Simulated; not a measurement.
# NaC4: what a guessed cell relaxes into, part 2 of 3

The task: take a trial cell of NaC4 to zero force and stress, then test the end with a random kick.

DFT PBE, scalar-relativistic, plane waves, PAW. Earlier steps stand in the parts before.

## (4) Final relaxation

The end of the coarse run is made exact in the group found at a tolerance of 0.06 Å and reduced to its primitive cell.

Contents of input.yaml:

```yaml
crystal:
  lattice:
    - [2.5330208987, 0.0, 0.0]
    - [0.0, 4.3242713029, 0.0]
    - [0.0, 0.0, 4.6868880026]
  atoms:
    - { symbol: Na, position: [0.5, 0.5, 0.5] }
    - { symbol: C, position: [0.5, 0.165096432, 0.0] }
    - { symbol: C, position: [0.0, 0.6674387711, 0.0] }
    - { symbol: C, position: [0.0, 0.3325612289, 0.0] }
    - { symbol: C, position: [0.5, 0.834903568, 0.0] }
basis:
  ecutwfc: 420
kpoints:
  mp_grid: { grid: [14, 10, 8] }
hamiltonian:
  xc: pbe
scf:
  occupations: { method: gaussian, width: 0.1 }
output:
  forces: true
  stress: true
  eigenvalues: true
  write_density: true
  write_potential: true
  elf: true
  volumetric_format: npy
relax:
  adjacent_minimum: "off"
  f_tol: 0.01
  max_steps: 80
  cell: { stress_tol: 0.05 }
```

Launch:

```bash
$ dft run input.yaml --threads 1 --pin off --max-ram 2048MiB --backend cpu --events-out ev --progress --plain --runs-dir out
```

The program printed:

```text
Warning: RAYON_NUM_THREADS=1 ignored (pool sized by the plan → 1); use --threads N
Engine: dft, x86_64-unknown-linux-gnu
Pseudopotentials: kind: paw
Pseudopotential: Na, paw, valence charge 9, recommended cutoff 420 eV (normal), Na.paw
Pseudopotential: C, paw, valence charge 4, recommended cutoff 420 eV (normal), C.paw
Functional definition: PBE
  parameter kappa = 0.804
  parameter beta = 0.06672455060314922
  exchange = pbe_x(kappa = kappa, mu = beta*pi^2/3)
  correlation = pbe_c(beta = beta)
Crystal: 5 atoms, lattice volume = 51.338 Å³
Basis set: ecut = 420 eV, 1017 PW (Γ), exchange–correlation on 36×60×64 points (8 copies of the dense FFT grid, shifted against one another)
Bands: 18, of which v1, the nominal top of the filled ones, is band 13 counted from 1 (12 counted from 0)
Symmetry: 8 space group operations
Space group: Pmmm (ITA 47), of the structure as read, at distance tolerance 3.7e-5 Å
k-points: 240 of 1120
Non-local potential: Na, projectors of the file, l = 0: 3, l = 1: 2, l = 2: 1
Non-local potential: C, projectors of the file, l = 0: 2, l = 1: 2, l = 2: 1
PAW form: soft (Blöchl's): semilocal exchange-correlation on the pseudo side does not see the compensation charge
PAW one-centre angular grid: Na, 110 points (default); XC on 64 Gauss nodes
PAW one-centre angular grid: C, 110 points (default); XC on 64 Gauss nodes
Initial density: superposition of atomic densities (neutral atoms: chi_scale 0, normalization atom), corrected by the library's trained network
Initial wavefunctions: pseudopotential atomic-orbital guess
Functional: x = pbe(κ = 0.804, μ = 0.2195149727645171), c = pbe(β = 0.06672455060314922)
SCF iter   1: F=—  HF=-2489.380033 eV  |F-HF|=—  |Δ(HF+E_count)|=         —  Δρ=3.81e-3  dr2=6.97e-3  ethr=1.77e-3  ⟨swp⟩=5.4  Hψ=21505  notcnv=0
preconditioner: auto → LDOS  [metal: Δε(μ)=0.006 eV  Ē_g=14.678 eV  σ=0.100 eV  W_gap=0.04  n_scr=8 (ndim 8)  ℏωp=21.4 eV  f_vac=0.074  D(μ)=1.29/eV (n_scr^D=8)  β→1.0]
SCF iter   2: F=—  HF=-2489.381824 eV  |F-HF|=—  |Δ(HF+E_count)|=   1.79e-3  Δρ=7.66e-4  dr2=2.77e-4  ethr=2.79e-5  ⟨swp⟩=2.7  Hψ=8767  notcnv=0  defer=44
SCF iter   3: F=—  HF=-2489.382183 eV  |F-HF|=—  |Δ(HF+E_count)|=   3.59e-4  Δρ=3.44e-4  dr2=7.31e-5  ethr=1.11e-6  ⟨swp⟩=2.0  Hψ=6895  notcnv=0  defer=44
SCF iter   4: F=—  HF=-2489.382253 eV  |F-HF|=—  |Δ(HF+E_count)|=   6.99e-5  Δρ=1.79e-4  dr2=1.37e-5  ethr=2.92e-7  ⟨swp⟩=2.0  Hψ=7085  notcnv=0  defer=44
SCF iter   5: F=—  HF=-2489.382251 eV  |F-HF|=—  |Δ(HF+E_count)|=   2.28e-6  Δρ=4.93e-5  dr2=1.57e-6  ethr=5.46e-8  ⟨swp⟩=2.0  Hψ=7039  notcnv=0  defer=44
SCF iter   6: F=—  HF=-2489.382251 eV  |F-HF|=—  |Δ(HF+E_count)|=   4.13e-8  Δρ=1.50e-5  dr2=1.05e-7  ethr=6.28e-9  ⟨swp⟩=2.0  Hψ=6797  notcnv=0  defer=44
SCF iter   7: F=-2489.382251 eV  HF=-2489.382251 eV  |F-HF|=3.64e-9  |Δ(HF+E_count)|=   1.92e-9  Δρ=2.47e-6  dr2=3.92e-9  ethr=4.00e-10  ⟨swp⟩=12.0  Hψ=27491  notcnv=0
SCF 1 converged in 7 iterations: F = -2489.382251 eV  dr2 = 3.92e-9
relax step   1: F+E_penalty+E_count = -2489.38225070 eV  Δ(F+E_penalty+E_count) = +0.000e0 eV  max|allowed force component| = 3.791e-1 eV/Å  Δτ_max = 0.0000 Å  P = +0.227 GPa  Ω = 51.338 Å³  (7 SCF iters, dr2 threshold 1.00e-7 eV, accepted)
Crystal: 5 atoms, lattice volume = 51.405 Å³
Initial density: handed on by an earlier stage of this run
Initial wavefunctions: those handed on with the density
iter 1 solved again at ethr=9.47e-7 eV; its pass at ethr=3.10e-3 eV (dr2=2.37e-4 eV) is discarded
SCF iter   1: F=—  HF=-2489.384152 eV  |F-HF|=—  |Δ(HF+E_count)|=         —  Δρ=7.41e-4  dr2=2.43e-4  ethr=9.47e-7  ⟨swp⟩=2.0  Hψ=23607  notcnv=0
preconditioner: auto → LDOS  [metal: Δε(μ)=0.006 eV  Ē_g=14.666 eV  σ=0.100 eV  W_gap=0.04  n_scr=8 (ndim 8)  ℏωp=21.4 eV  f_vac=0.090  D(μ)=1.33/eV (n_scr^D=8)  β→1.0]
SCF iter   2: F=—  HF=-2489.384117 eV  |F-HF|=—  |Δ(HF+E_count)|=   3.51e-5  Δρ=2.56e-4  dr2=2.70e-5  ethr=9.47e-7  ⟨swp⟩=2.0  Hψ=6279  notcnv=0
SCF iter   3: F=—  HF=-2489.384109 eV  |F-HF|=—  |Δ(HF+E_count)|=   8.24e-6  Δρ=4.52e-5  dr2=1.70e-6  ethr=1.08e-7  ⟨swp⟩=2.0  Hψ=6163  notcnv=0
SCF iter   4: F=-2489.384108 eV  HF=-2489.384109 eV  |F-HF|=1.19e-7  |Δ(HF+E_count)|=   9.76e-8  Δρ=1.52e-5  dr2=2.07e-7  ethr=2.00e-9  ⟨swp⟩=10.9  Hψ=32737  notcnv=0
SCF 2 converged in 4 iterations: F = -2489.384108 eV  dr2 = 2.07e-7
  Residual-converged pass: ⟨swp⟩=1.0  Hψ=5281  notcnv=0  max |occ|·‖R‖ = 7.1e-9 eV (tolerance 1.0e-8 eV)  dr2=2.07e-7  dr2_onsite=3.16e-9  max |Δocc| = 2.2e-10
relax step   2: F+E_penalty+E_count = -2489.38410839 eV  Δ(F+E_penalty+E_count) = -1.858e-3 eV  max|allowed force component| = 2.433e-1 eV/Å  Δτ_max = 0.0018 Å  P = +0.063 GPa  Ω = 51.405 Å³  energy of the carried Pulay correction = -1.626e-4 eV  (4 SCF iters, dr2 threshold 5.00e-7 eV, accepted)
Crystal: 5 atoms, lattice volume = 51.501 Å³
iter 1 solved again at ethr=3.58e-6 eV; its pass at ethr=3.10e-3 eV (dr2=8.96e-4 eV) is discarded
SCF iter   1: F=—  HF=-2489.385756 eV  |F-HF|=—  |Δ(HF+E_count)|=         —  Δρ=1.41e-3  dr2=9.13e-4  ethr=3.58e-6  ⟨swp⟩=2.6  Hψ=26277  notcnv=0
preconditioner: auto → LDOS  [metal: Δε(μ)=0.009 eV  Ē_g=14.661 eV  σ=0.100 eV  W_gap=0.05  n_scr=8 (ndim 8)  ℏωp=21.3 eV  f_vac=0.091  D(μ)=1.39/eV (n_scr^D=8)  β→1.0]
SCF iter   2: F=—  HF=-2489.385445 eV  |F-HF|=—  |Δ(HF+E_count)|=   3.11e-4  Δρ=4.88e-4  dr2=1.13e-4  ethr=3.58e-6  ⟨swp⟩=2.0  Hψ=6270  notcnv=0
SCF iter   3: F=—  HF=-2489.385474 eV  |F-HF|=—  |Δ(HF+E_count)|=   2.81e-5  Δρ=1.10e-4  dr2=1.28e-5  ethr=4.54e-7  ⟨swp⟩=2.0  Hψ=6091  notcnv=0
SCF iter   4: F=—  HF=-2489.385473 eV  |F-HF|=—  |Δ(HF+E_count)|=   6.47e-7  Δρ=3.79e-5  dr2=1.29e-6  ethr=5.13e-8  ⟨swp⟩=2.1  Hψ=5385  notcnv=0
SCF iter   5: F=-2489.385473 eV  HF=-2489.385473 eV  |F-HF|=1.90e-10  |Δ(HF+E_count)|=   2.28e-7  Δρ=7.74e-6  dr2=5.60e-8  ethr=2.00e-9  ⟨swp⟩=10.9  Hψ=32760  notcnv=0
SCF 3 converged in 5 iterations: F = -2489.385473 eV  dr2 = 5.60e-8
  Residual-converged pass: ⟨swp⟩=1.0  Hψ=5282  notcnv=0  max |occ|·‖R‖ = 7.1e-9 eV (tolerance 1.0e-8 eV)  dr2=5.60e-8  dr2_onsite=2.76e-10  max |Δocc| = 1.4e-10
relax step   3: F+E_penalty+E_count = -2489.38547263 eV  Δ(F+E_penalty+E_count) = -1.364e-3 eV  max|allowed force component| = 6.079e-3 eV/Å  Δτ_max = 0.0036 Å  P = +0.156 GPa  Ω = 51.501 Å³  energy of the carried Pulay correction = -3.957e-4 eV  (5 SCF iters, dr2 threshold 5.00e-7 eV, accepted)
[... from here on, the SCF cycles and remarks between the steps are left out ...]
relax step   4: F+E_penalty+E_count = -2489.38522572 eV  Δ(F+E_penalty+E_count) = +2.469e-4 eV  max|allowed force component| = 8.269e-3 eV/Å  Δτ_max = 0.0002 Å  P = -0.096 GPa  Ω = 51.623 Å³  energy of the carried Pulay correction = -6.886e-4 eV  (5 SCF iters, dr2 threshold 1.38e-7 eV, accepted)
relax step   5: F+E_penalty+E_count = -2489.38516941 eV  Δ(F+E_penalty+E_count) = +5.632e-5 eV  max|allowed force component| = 6.308e-3 eV/Å  Δτ_max = 0.0001 Å  P = -0.028 GPa  Ω = 51.658 Å³  energy of the carried Pulay correction = -7.727e-4 eV  (4 SCF iters, dr2 threshold 1.05e-7 eV, accepted)
relax step   6: F+E_penalty+E_count = -2489.38504811 eV  Δ(F+E_penalty+E_count) = +1.213e-4 eV  max|allowed force component| = 5.522e-4 eV/Å  Δτ_max = 0.0001 Å  P = +0.001 GPa  Ω = 51.713 Å³  energy of the carried Pulay correction = -9.054e-4 eV  (5 SCF iters, dr2 threshold 1.39e-8 eV, accepted)
relax step   7: F+E_penalty+E_count = -2489.38609155 eV  Δ(F+E_penalty+E_count) = -1.043e-3 eV  max|allowed force component| = 7.988e-4 eV/Å  Δτ_max = 0.0000 Å  P = +0.031 GPa  Ω = 51.713 Å³  stress off target by 1.08e-1 GPa  SCF on the basis re-selected at this cell (its energy is not comparable with the rows above)  (6 SCF iters)
relax step   8: F+E_penalty+E_count = -2489.38560001 eV  Δ(F+E_penalty+E_count) = +4.915e-4 eV  max|allowed force component| = 3.694e-3 eV/Å  Δτ_max = 0.0002 Å  P = +0.017 GPa  Ω = 51.930 Å³  energy of the carried Pulay correction = -5.991e-4 eV  (6 SCF iters, dr2 threshold 2.89e-8 eV, accepted)
relax step   9: F+E_penalty+E_count = -2489.38530320 eV  Δ(F+E_penalty+E_count) = +2.968e-4 eV  max|allowed force component| = 1.354e-3 eV/Å  Δτ_max = 0.0002 Å  P = +0.005 GPa  Ω = 52.044 Å³  energy of the carried Pulay correction = -9.167e-4 eV  (8 SCF iters, accepted)
relax step  10: F+E_penalty+E_count = -2489.38509959 eV  Δ(F+E_penalty+E_count) = +2.036e-4 eV  max|allowed force component| = 4.275e-4 eV/Å  Δτ_max = 0.0001 Å  P = -0.001 GPa  Ω = 52.119 Å³  energy of the carried Pulay correction = -1.125e-3 eV  (7 SCF iters, accepted)
relax step  11: F+E_penalty+E_count = -2489.38631491 eV  Δ(F+E_penalty+E_count) = -1.215e-3 eV  max|allowed force component| = 4.134e-4 eV/Å  Δτ_max = 0.0000 Å  P = +0.015 GPa  Ω = 52.119 Å³  stress off target by 5.75e-2 GPa  SCF on the basis re-selected at this cell (its energy is not comparable with the rows above)  (6 SCF iters)
relax step  12: F+E_penalty+E_count = -2489.38531449 eV  Δ(F+E_penalty+E_count) = +1.000e-3 eV  max|allowed force component| = 6.721e-3 eV/Å  Δτ_max = 0.0005 Å  P = +0.029 GPa  Ω = 52.525 Å³  energy of the carried Pulay correction = -1.130e-3 eV  (7 SCF iters, dr2 threshold 8.25e-9 eV, accepted)
relax step  13: F+E_penalty+E_count = -2489.38405800 eV  Δ(F+E_penalty+E_count) = +1.256e-3 eV  max|allowed force component| = 1.061e-2 eV/Å  Δτ_max = 0.0001 Å  P = -0.052 GPa  Ω = 52.940 Å³  energy of the carried Pulay correction = -2.334e-3 eV  (8 SCF iters, rejected (line search))
relax step  14: F+E_penalty+E_count = -2489.38501887 eV  Δ(F+E_penalty+E_count) = +2.956e-4 eV  max|allowed force component| = 1.787e-3 eV/Å  Δτ_max = 0.0001 Å  P = -0.025 GPa  Ω = 52.635 Å³  energy of the carried Pulay correction = -1.441e-3 eV  (8 SCF iters, accepted)
relax step  15: F+E_penalty+E_count = -2489.38658378 eV  Δ(F+E_penalty+E_count) = -1.565e-3 eV  max|allowed force component| = 1.910e-3 eV/Å  Δτ_max = 0.0000 Å  P = -0.014 GPa  Ω = 52.635 Å³  stress off target by 6.42e-2 GPa  SCF on the basis re-selected at this cell (its energy is not comparable with the rows above)  (6 SCF iters)
relax step  16: F+E_penalty+E_count = -2489.38443117 eV  Δ(F+E_penalty+E_count) = +2.153e-3 eV  max|allowed force component| = 1.504e-2 eV/Å  Δτ_max = 0.0006 Å  P = +0.344 GPa  Ω = 53.238 Å³  energy of the carried Pulay correction = -1.709e-3 eV  (6 SCF iters, dr2 threshold 1.03e-8 eV, rejected (line search))
relax step  17: F+E_penalty+E_count = -2489.38615702 eV  Δ(F+E_penalty+E_count) = +4.268e-4 eV  max|allowed force component| = 2.255e-4 eV/Å  Δτ_max = 0.0001 Å  P = +0.004 GPa  Ω = 52.816 Å³  energy of the carried Pulay correction = -4.928e-4 eV  (9 SCF iters, accepted)
iter 1 solved again at ethr=2.62e-8 eV; its pass at ethr=3.10e-3 eV (dr2=6.56e-6 eV) is discarded
SCF iter   1: F=—  HF=-2489.386386 eV  |F-HF|=—  |Δ(HF+E_count)|=         —  Δρ=1.63e-4  dr2=4.96e-7  ethr=2.62e-8  ⟨swp⟩=3.1  Hψ=34068  notcnv=0
preconditioner: auto → LDOS  [metal: Δε(μ)=0.004 eV  Ē_g=14.585 eV  σ=0.100 eV  W_gap=0.02  n_scr=8 (ndim 8)  ℏωp=21.1 eV  f_vac=0.077  D(μ)=1.24/eV (n_scr^D=8)  β→1.0]
SCF iter   2: F=—  HF=-2489.386662 eV  |F-HF|=—  |Δ(HF+E_count)|=   2.76e-4  Δρ=7.99e-6  dr2=7.13e-8  ethr=1.99e-9  ⟨swp⟩=2.0  Hψ=7145  notcnv=0
SCF iter   3: F=—  HF=-2489.386662 eV  |F-HF|=—  |Δ(HF+E_count)|=   2.71e-8  Δρ=3.03e-6  dr2=9.17e-9  ethr=2.85e-10  ⟨swp⟩=2.5  Hψ=6523  notcnv=0
SCF iter   4: F=—  HF=-2489.386662 eV  |F-HF|=—  |Δ(HF+E_count)|=   1.59e-8  Δρ=2.03e-6  dr2=2.10e-9  ethr=3.67e-11  ⟨swp⟩=2.0  Hψ=6485  notcnv=0
SCF iter   5: F=—  HF=-2489.386662 eV  |F-HF|=—  |Δ(HF+E_count)|=  6.52e-10  Δρ=2.98e-7  dr2=5.69e-11  ethr=8.39e-12  ⟨swp⟩=2.0  Hψ=6934  notcnv=0
SCF iter   6: F=-2489.386662 eV  HF=-2489.386662 eV  |F-HF|=3.64e-12  |Δ(HF+E_count)|=  4.09e-12  Δρ=5.05e-8  dr2=2.05e-12  ethr=1.00e-12  ⟨swp⟩=6.1  Hψ=17465  notcnv=0
SCF 18 converged in 6 iterations: F = -2489.386662 eV  dr2 = 2.05e-12
relax step  18: F+E_penalty+E_count = -2489.38666196 eV  Δ(F+E_penalty+E_count) = -5.049e-4 eV  max|allowed force component| = 2.036e-4 eV/Å  Δτ_max = 0.0000 Å  P = +0.007 GPa  Ω = 52.816 Å³  stress off target by 4.31e-2 GPa  SCF on the basis re-selected at this cell (its energy is not comparable with the rows above)  (6 SCF iters)
basis re-selected at this cell: Δ(F+E_penalty+E_count) = -5.049e-4 eV, ΔP = +0.004 GPa vs the last step (what re-selecting the basis moved, of the pressure what is left beyond the Pulay correction that the steps carried, after the strain that the cell walked since its last selection, with what the two solves' SCF thresholds leave and, on support functions, any second-order correction that the steps lacked; it is no measure of the basis error at this ecutwfc). This SCF's stress stands 4.31e-2 GPa from its target on what of the cell is left free (relax.cell.stress_tol is 5.00e-2 GPa) and its largest allowed force component is 2.04e-4 eV/Å (relax.f_tol is 1.00e-2 eV/Å): within both
SCF converged after 6 iterations
Free energy (F): -2489.386662 eV
Harris-Foulkes:  -2489.386662 eV  (|F-HF|=3.64e-12)
Internal energy: -2489.380470 eV  (E = F + TS)
E sigma→0 (E₀):  -2489.383566 eV
Entropy (-TS):   -0.006192 eV (-1.238 meV/atom)
Fermi energy:    8.133991 eV
--- Per-component energies (eV) ---
  E_band       = -229.393144
  E_kinetic    = 485.638063
  E_local      = -1893.723754  (includes V_loc(G=0)·N_el)
  E_nonlocal   = 222.959021
  E_hartree    = 655.838156
  E_xc         = -231.932298
  E_vxc        = -289.242929  (∫ρ·V_xc dr)
  E_paw        = -660.237405  (= ΣΔE_a)
  E_vpaw       = -66.699894  (= ΣTr[D̂ρ^β])
  E_aug_tail   = 0.000016  (compensation charges beyond the density's cutoff)
  E_ewald      = -1067.922269
  E_smearing   = -0.006192  (= −TS)
  E_closure    = -0.000000  (closes the sum)
  Σ components = -2489.386662   (vs F -2489.386662, Δ=0.00e0)
--- Forces (eV/Å), atoms counted from 1 ---
  atom   1  Na     0.00000000     0.00000000     0.00000000
  atom   2  C      0.00000000    -0.00019040     0.00000000
  atom   3  C      0.00000000    -0.00020361     0.00000000
  atom   4  C      0.00000000     0.00020361     0.00000000
  atom   5  C      0.00000000     0.00019040     0.00000000
  max |Σ_I F_I| component: 2.71e-20 eV/Å
--- Stress (GPa, compression-positive) ---
       -0.005815       0.000000       0.000000
        0.000000      -0.014823       0.000000
        0.000000       0.000000       0.043069
  P = ⅓ Tr σ = 0.0075 GPa (0.075 kbar)
--- Band table (eV; the first three rows and the last of 240) ---
  k-point 0: bands = ["-46.3389", "-18.2147", "-18.2132", "-18.0640", "-12.2963", "-7.1024", "-6.0288", "-0.7950", "0.4883", "3.8023", "4.0578", "4.2807", "6.6423", "8.2156", "13.2011", "13.6685", "14.5882", "14.8587"]
  k-point 1: bands = ["-46.3389", "-18.2152", "-18.2146", "-18.0639", "-12.2882", "-7.1026", "-6.0256", "-0.8680", "0.4883", "3.8026", "4.0583", "4.2603", "6.9039", "8.1465", "13.2127", "13.8640", "14.7815", "14.8583"]
  k-point 2: bands = ["-46.3389", "-18.2202", "-18.2143", "-18.0639", "-12.2684", "-7.1030", "-6.0180", "-1.0361", "0.4881", "3.8029", "4.0587", "4.2112", "7.6110", "7.9890", "13.2372", "14.4125", "14.7957", "14.8568"]
  k-point 239: bands = ["-46.2659", "-18.6236", "-18.1402", "-18.1319", "-7.3454", "-7.2258", "-6.1053", "-5.9887", "0.7348", "0.8188", "3.8255", "4.2380", "7.6299", "7.7070", "13.7223", "13.8448", "14.9095", "15.3786"]
--- Relaxed structure (14 steps of the walk, 12 accepted, 4 SCFs on fresh bases) ---
  F+E_penalty+E_count = -2489.38666196 eV   max|allowed force component| = 2.036e-4 eV/Å   (the final SCF, on the basis selected at the relaxed cell)
  cell:  # Å, volume = 52.8158 Å³
    - [2.5283441536683666, 0.0, 0.0]
    - [0.0, 4.317098653183403, 0.0]
    - [0.0, 0.0, 4.838781731816208]
  atoms:
    - { symbol: Na, position: [0.5, 0.5, 0.4999999999999999] }
    - { symbol: C, position: [0.5, 0.16644789077439742, 0.0] }
    - { symbol: C, position: [1.1880144927542742e-37, 0.6686381182709709, 0.0] }
    - { symbol: C, position: [1.1880144927542742e-37, 0.33136188172902936, 0.0] }
    - { symbol: C, position: [0.5, 0.8335521092256027, 0.0] }
```

It took 1.8 min on 1 thread of Intel Xeon 6975P-C (Granite Rapids), shared host; peak memory 0.52 GiB.

Step by step:

| step | energy from step 1 (eV/cell) | largest force component (eV/Å) | pressure (GPa) | volume (Å³) |
| --- | --- | --- | --- | --- |
| 1 | 0.0000 | 0.3791 | 0.23 | 51.34 |
| 2 | -0.0019 | 0.2433 | 0.06 | 51.40 |
| 3 | -0.0032 | 0.0061 | 0.16 | 51.50 |
| 4 | -0.0030 | 0.0083 | -0.10 | 51.62 |
| 5 | -0.0029 | 0.0063 | -0.03 | 51.66 |
| 6 | -0.0028 | 0.0006 | 0.00 | 51.71 |
| 7 | -0.0038 | 0.0008 | 0.03 | 51.71 |
| 8 | -0.0033 | 0.0037 | 0.02 | 51.93 |
| 9 | -0.0031 | 0.0014 | 0.00 | 52.04 |
| 10 | -0.0028 | 0.0004 | 0.00 | 52.12 |
| 11 | -0.0041 | 0.0004 | 0.01 | 52.12 |
| 12 | -0.0031 | 0.0067 | 0.03 | 52.52 |
| 13 | -0.0018 | 0.0106 | -0.05 | 52.94 |
| 14 | -0.0028 | 0.0018 | -0.03 | 52.63 |
| 15 | -0.0043 | 0.0019 | -0.01 | 52.63 |
| 16 | -0.0022 | 0.0150 | 0.34 | 53.24 |
| 17 | -0.0039 | 0.0002 | 0.00 | 52.82 |
| 18 | -0.0044 | 0.0002 | 0.01 | 52.82 |

Step 1 is the start. Steps 7, 11, 15, 18 each repeat the geometry before them on a plane-wave basis chosen anew, so the energy can jump there without any move. Steps 13, 16 were tried and not accepted. The walk judges its steps with a correction for the finite basis (Pulay term) that this column leaves out, so accepted steps can climb here and lower ones be refused.

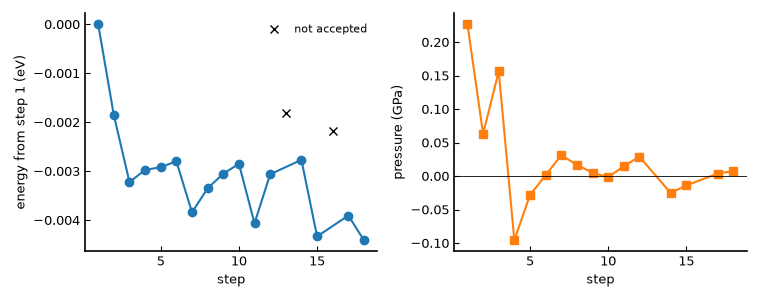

Energy and pressure along the relaxation.

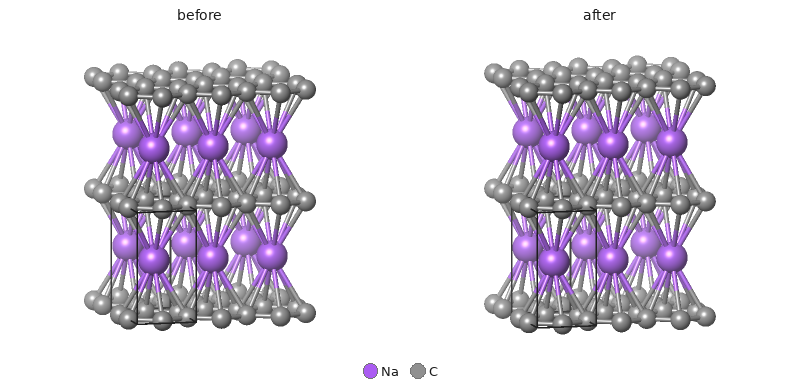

Before and after, at one scale.

|  | before | after | change |
| --- | --- | --- | --- |
| a (Å) | 2.533 | 2.528 | -0.2 % |
| b (Å) | 4.324 | 4.317 | -0.2 % |
| c (Å) | 4.687 | 4.839 | +3.2 % |
| volume (Å³/atom) | 10.27 | 10.56 | +2.9 % |
| shortest distance (Å) | 1.428 | 1.437 | +0.7 % |
| space group (0.01 Å) | Pmmm | Pmmm | same |

The run keeps the 8 symmetry operations of the start, so it could not have lowered the symmetry.

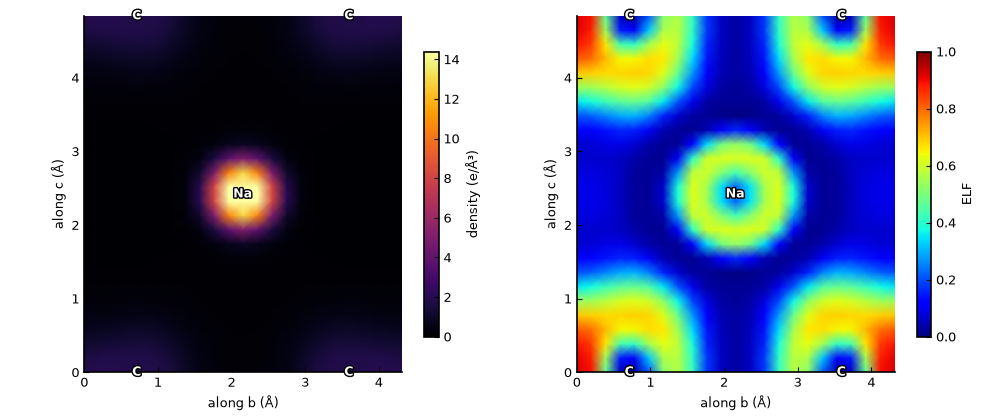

Density (left) and ELF (right) in a lattice plane of the grid's cell (edges 4.32 and 4.84 Å, at 0.500 of the third edge), which holds Na and C. Only atoms in the plane are labelled; the density scale stops at 14.39 e/Å³. Both are smooth fields of the valence electrons: close to the nuclei they are not physical.

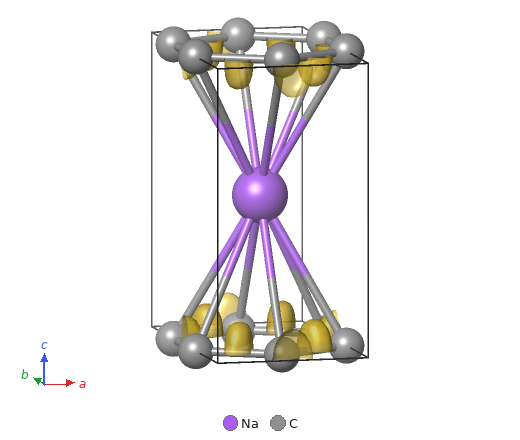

Surface of ELF = 0.85, drawn in one cell.

Outside the cores ELF peaks at 0.92 on the C–C line, 0.6 Å from C.

(Continued in part 3 of 3.)
